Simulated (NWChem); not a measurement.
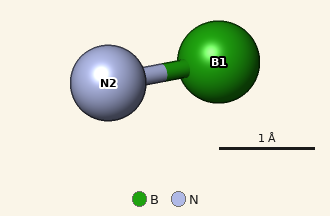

*The structure (ball-and-stick view, seen at a tilt; atoms are numbered from 1 in the order of the input).*

Property calculation, with input and output: BN (part 1 of 3)

System: BN (boron nitride), multiplicity 3.
Method: G96LYP/cc-pVDZ-DK, UKS, sfX2C (NWChem 7.3.0).

A bond length was changed on purpose from its optimised value.

The input
```
start bn
memory 2200 mb

geometry noautosym nocenter
   zmatrix
     B
     N 1 1.395273
   end
end

basis spherical
   B library cc-pVDZ-DK
   N library cc-pVDZ-DK
end

relativistic
   x2c on
end

dft
   xc gill96 lyp
   mult 3
   grid fine
   direct
   maxiter 100
   mulliken
end

property
   electrondensity
   octupole
   moldenfile
   molden_norm janpa
end

task dft property
```

Run on 1 thread of Intel Xeon @ 2.50GHz (Skylake/Cascade Lake), 16 GiB of memory available, shared host.

Run as:
```bash
nwchem bn.nw > bn.out
```

Output
```
Northwest Computational Chemistry Package (NWChem) 7.3.0
             --------------------------------------------------------

           Job information
           ---------------

    nwchem branch   = 7.3.0
    use scalapack   = T
    input           = bn.nw
    prefix          = bn.
    data base       = ./bn.db
    status          = startup
    nproc           =        1

           Memory information
           ------------------

    heap     =     72089600 doubles =      550.0 Mbytes
    stack    =     72089597 doubles =      550.0 Mbytes
    global   =    144179200 doubles =     1100.0 Mbytes (distinct from heap & stack)
    total    =    288358397 doubles =     2200.0 Mbytes
    verify   = yes
    hardfail = no

           Directory information
           ---------------------

  0 permanent = .
  0 scratch   = .

                                NWChem Input Module
                                -------------------

 Scaling coordinates for geometry "geometry" by  1.889725989
 (inverse scale =  0.529177249)

                             Geometry "geometry" -> ""
                             -------------------------

 Output coordinates in angstroms (scale by  1.889725989 to convert to a.u.)

  No.       Tag          Charge          X              Y              Z
 ---- ---------------- ---------- -------------- -------------- --------------
    1 B                    5.0000     0.00000000     0.00000000     0.00000000
    2 N                    7.0000     0.00000000     0.00000000     1.39527300

      Atomic Mass
      -----------

      B                 11.009310
      N                 14.003070

 Effective nuclear repulsion energy (a.u.)      13.2742507846

            Nuclear Dipole moment (a.u.)
            ----------------------------
        X                 Y               Z
 ---------------- ---------------- ----------------
     0.0000000000     0.0000000000    18.4567855448

                                Z-matrix (user)
                                --------

 Units are Angstrom for bonds and degrees for angles

      Type          Name      I     J     K     L     M      Value
      ----------- --------  ----- ----- ----- ----- ----- ----------
    1 Stretch                  2     1                       1.39527

            XYZ format geometry
            -------------------
     2
 geometry
 B                     0.00000000     0.00000000     0.00000000
 N                     0.00000000     0.00000000     1.39527300

 ==============================================================================
                                internuclear distances
 ------------------------------------------------------------------------------
       center one      |      center two      | atomic units |  angstroms
 ------------------------------------------------------------------------------
    2 N                |   1 B                |     2.63668  |     1.39527
 ------------------------------------------------------------------------------
                         number of included internuclear distances:          1
 ==============================================================================

                      Basis "ao basis" -> "" (spherical)
                      -----
  [basis functions not shown]

 Summary of "ao basis" -> "" (spherical)
 ------------------------------------------------------------------------------
       Tag                 Description            Shells   Functions and Types
 ---------------- ------------------------------  ------  ---------------------
 B                         cc-pVDZ-DK                6       14   3s2p1d
 N                         cc-pVDZ-DK                6       14   3s2p1d

                              NWChem Property Module
                              ----------------------

  itol2e modified to match energy
  convergence criterion.

                                 NWChem DFT Module
                                 -----------------

 Summary of "ao basis" -> "ao basis" (spherical)
 ------------------------------------------------------------------------------
       Tag                 Description            Shells   Functions and Types
 ---------------- ------------------------------  ------  ---------------------
 B                         cc-pVDZ-DK                6       14   3s2p1d
 N                         cc-pVDZ-DK                6       14   3s2p1d

  Caching 1-el integrals
  itol2e modified to match energy
  convergence criterion.

            General Information
            -------------------
          SCF calculation type: DFT
          Wavefunction type:  spin polarized.
          No. of atoms     :     2
          No. of electrons :    12
           Alpha electrons :     7
            Beta electrons :     5
          Charge           :     0
          Spin multiplicity:     3
          Use of symmetry is: off; symmetry adaption is: off
          Maximum number of iterations: 100
          This is a Direct SCF calculation.
          AO basis - number of functions:    28
                     number of shells:    12
          Convergence on energy requested:  1.00D-07
          Convergence on density requested:  1.00D-05
          Convergence on gradient requested:  5.00D-04

              XC Information
              --------------
                   Gill 1996   Exchange Functional  1.000
              Lee-Yang-Parr Correlation Functional  1.000

             Grid Information
             ----------------
          Grid used for XC integration:  fine
          Radial quadrature: Mura-Knowles
          Angular quadrature: Lebedev.
          Tag              B.-S. Rad. Rad. Pts. Rad. Cut. Ang. Pts.
          ---              ---------- --------- --------- ---------
          B                   0.85       70           6.0       590
          N                   0.65       70           7.0       590
          Grid pruning is: on
          Number of quadrature shells:   140
          Spatial weights used:  Erf1

          Convergence Information
          -----------------------
          Convergence aids based upon iterative change in
          total energy or number of iterations.
          Levelshifting, if invoked, occurs when the
          HOMO/LUMO gap drops below (HL_TOL):  1.00D-02
          DIIS, if invoked, will attempt to extrapolate
          using up to (NFOCK): 10 stored Fock matrices.

                    Damping( 0%)  Levelshifting(0.5)       DIIS
                  --------------- ------------------- ---------------
          dE  on:    start            ASAP                start
          dE off:    2 iters        100 iters           100 iters

      Screening Tolerance Information
      -------------------------------
          Density screening/tol_rho:  1.00D-11
          AO Gaussian exp screening on grid/accAOfunc:  16
          CD Gaussian exp screening on grid/accCDfunc:  20
          XC Gaussian exp screening on grid/accXCfunc:  20
          Schwarz screening/accCoul:  1.00D-08

 dft: using X2C

      Superposition of Atomic Density Guess
      -------------------------------------

 Sum of atomic energies:         -78.83062038
 allocating g_x2c                   28
 calling calc_x2c_1e_scalar
 entering x2c_1e_scalar
 x2c_1e_scalar: nu, nc =                   52                   28
 x2c INFO: the operator will be calculated in an
  uncontracted auxiliary basis
 x2c_1e_scalar: T,V,S done
 x2c_1e_scalar: u2c mem done
 x2c_1e_scalar: u2c done
 x2c_1e_scalar: dens c2u start
 x2c_1e_scalar: dens c2u step1
 x2c_1e_scalar: dens c2u done
 g_densu, g_dens(1) =                  -998                 -993
 x2c_1e_scalar: debug S:
 x2c_1e_scalar: tr(P * S) :    0.1200000E+02
 x2c_1e_scalar: debug T:
 x2c_1e_scalar: tr(P * T) :    0.7909754E+02
 x2c_1e_scalar: debug V:
 x2c_1e_scalar: tr(P * V) :   -0.2114338E+03
 x2c_1e_scalar: 1e energy :   -0.1323363E+03
 x2c_1e_scalar: calculating analytic p.Vp integrals
 x2c_1e_scalar: skipping numerical W integrals
 calling ga_pdsygv replacement sequence of routines
 calling ga_solve
 info from ga_solve:                    2
 largest element in A'X'-B':    1.7763568394002505E-015
 x2c_1e_scalar: u2c trafo of result
 leaving x2c_1e_scalar

      Superposition of Atomic Density Guess
      -------------------------------------

 Sum of atomic energies:         -78.83062038

      Non-variational initial energy
      ------------------------------

 Total energy =     -78.838322
 1-e energy   =    -132.336274
 2-e energy   =      40.223701
 HOMO         =      -0.313656
 LUMO         =      -0.209864

   Time after variat. SCF:      0.1

     ---------------------------------------------
      Total Density - Mulliken Population Analysis
     ---------------------------------------------

    Atom       Charge   Shell Charges
 -----------   ------   -------------------------------------------------------
    1 B    5     4.57   2.00  0.76  0.74  0.68  0.31  0.07
    2 N    7     7.43   2.00  0.91  0.88  2.06  1.57  0.01

     --------------------------------------------
      Spin Density - Mulliken Population Analysis
     --------------------------------------------

    Atom       Charge   Shell Charges
 -----------   ------   -------------------------------------------------------
    1 B    5     0.90   0.00  0.08  0.31  0.36  0.13  0.02
    2 N    7     1.10  -0.00  0.00 -0.00  0.66  0.44  0.00
   Time prior to 1st pass:      0.1

 Grid_pts file          = ./bn.gridpts.0
 Record size in doubles =  12289        No. of grid_pts per rec  =   3070
 Max. records in memory =     31        Max. recs in file   = *********

           Memory utilization after 1st SCF pass:
           Heap Space remaining (MW):       38.15            38151304
          Stack Space remaining (MW):       72.09            72089236

   convergence    iter        energy       DeltaE   RMS-Dens  Diis-err    time
 ---------------- ----- ----------------- --------- --------- ---------  ------
 d= 0,ls=0.0,diis     1    -79.3770274561 -9.27D+01  2.54D-02  7.81D-02     0.3
                                                     2.25D-02  4.63D-02
 d= 0,ls=0.0,diis     2    -78.9387333694  4.38D-01  1.54D-02  9.22D-01     0.5
                                                     2.16D-02  6.71D-01
 d= 0,ls=0.0,diis     3    -79.4218013444 -4.83D-01  3.07D-03  2.77D-02     0.7
                                                     2.73D-03  1.98D-02
 d= 0,ls=0.0,diis     4    -79.4336396791 -1.18D-02  9.78D-04  5.87D-04     0.9
                                                     3.89D-04  1.92D-04
 d= 0,ls=0.0,diis     5    -79.4340117934 -3.72D-04  1.39D-04  8.29D-06     1.0
                                                     2.11D-04  5.27D-06
  Resetting Diis
 d= 0,ls=0.0,diis     6    -79.4340245835 -1.28D-05  6.47D-05  2.99D-06     1.2
                                                     7.09D-05  4.40D-07
 d= 0,ls=0.0,diis     7    -79.4340266950 -2.11D-06  7.24D-05  6.95D-07     1.4
                                                     3.79D-05  9.64D-08
 d= 0,ls=0.0,diis     8    -79.4340238296  2.87D-06  3.98D-05  6.07D-06     1.6
                                                     4.89D-05  5.34D-06
 d= 0,ls=0.0,diis     9    -79.4340271493 -3.32D-06  1.00D-05  2.10D-08     1.7
                                                     1.36D-05  6.76D-09
 d= 0,ls=0.0,diis    10    -79.4340271954 -4.61D-08  7.87D-06  1.85D-08     1.9
                                                     4.13D-06  3.28D-09

         Total DFT energy =      -79.434027195371
      One electron energy =     -133.017543442469
           Coulomb energy =       51.083652866155
    Exchange-Corr. energy =      -10.774387403664
 Nuclear repulsion energy =       13.274250784606

 Numeric. integr. density =       11.999999971440

     Total iterative time =      1.8s

                    DFT Final Alpha Molecular Orbital Analysis
                    ------------------------------------------

 Vector    1  Occ=1.000000D+00  E=-1.408850D+01
              MO Center=  4.0D-14, -6.5D-14,  1.4D+00, r^2= 2.0D-02
   Bfn.  Coefficient  Atom+Function         Bfn.  Coefficient  Atom+Function
  ----- ------------  ---------------      ----- ------------  ---------------
    15      1.004975  2 N  s

 Vector    2  Occ=1.000000D+00  E=-6.640277D+00
              MO Center= -5.7D-14, -2.2D-14,  1.3D-04, r^2= 4.1D-02
   Bfn.  Coefficient  Atom+Function         Bfn.  Coefficient  Atom+Function
  ----- ------------  ---------------      ----- ------------  ---------------
     1      1.006279  1 B  s

 Vector    3  Occ=1.000000D+00  E=-7.488100D-01
              MO Center=  9.6D-12, -8.3D-11,  1.1D+00, r^2= 6.1D-01
   Bfn.  Coefficient  Atom+Function         Bfn.  Coefficient  Atom+Function
  ----- ------------  ---------------      ----- ------------  ---------------
    16      0.447594  2 N  s                 17      0.355760  2 N  s
     2      0.191285  1 B  s                  6      0.190178  1 B  pz
    20     -0.149258  2 N  pz                 3      0.084699  1 B  s
    12      0.039309  1 B  d  0

 Vector    4  Occ=1.000000D+00  E=-3.590908D-01
              MO Center= -1.2D-11,  3.2D-10,  8.2D-01, r^2= 1.7D+00
   Bfn.  Coefficient  Atom+Function         Bfn.  Coefficient  Atom+Function
  ----- ------------  ---------------      ----- ------------  ---------------
     2      0.408825  1 B  s                 20     -0.381264  2 N  pz
    17     -0.345335  2 N  s                  3      0.307686  1 B  s
    16     -0.216621  2 N  s                 23     -0.207823  2 N  pz
     9     -0.086365  1 B  pz

 Vector    5  Occ=1.000000D+00  E=-3.088693D-01
              MO Center=  2.3D-11, -2.6D-13,  1.0D+00, r^2= 1.1D+00
   Bfn.  Coefficient  Atom+Function         Bfn.  Coefficient  Atom+Function
  ----- ------------  ---------------      ----- ------------  ---------------
    18      0.528587  2 N  px                21      0.322632  2 N  px
     4      0.301816  1 B  px                19      0.176784  2 N  py
     7      0.132123  1 B  px                22      0.107903  2 N  py
     5      0.100941  1 B  py                 8      0.044188  1 B  py
    13     -0.034439  1 B  d  1

 Vector    6  Occ=1.000000D+00  E=-2.702465D-01
              MO Center=  1.3D-09, -4.0D-09,  1.8D-01, r^2= 1.9D+00
   Bfn.  Coefficient  Atom+Function         Bfn.  Coefficient  Atom+Function
  ----- ------------  ---------------      ----- ------------  ---------------
     6      0.506946  1 B  pz                 3     -0.423784  1 B  s
    20     -0.399525  2 N  pz                23     -0.212871  2 N  pz
     2     -0.206644  1 B  s                 17     -0.144858  2 N  s
     9      0.123963  1 B  pz                16     -0.032583  2 N  s
```

Timing: the NWChem run behind this (2 atoms in its input) needed 2.5 s on one thread of Intel Xeon Platinum 8259CL (Skylake/Cascade Lake). The machine was shared with other jobs.
